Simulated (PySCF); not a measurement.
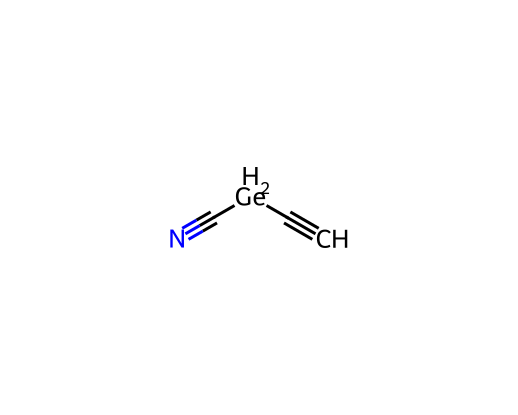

Figure made from data computed with PySCF.

Skeletal drawing of a molecule.

Write the SMILES.

Answer. C#[C][GeH2][C]#N

What is the molecular formula?

Answer. C3H3GeN.

An optimisation with PBE0-D3(BJ)/def2-SVP gave a structure of which point group?

Answer. Cs.

The PBE0-D3(BJ)/def2-SVP geometry optimisation behind this (8 atoms in its input) took 12 s on one thread (processor not recorded).
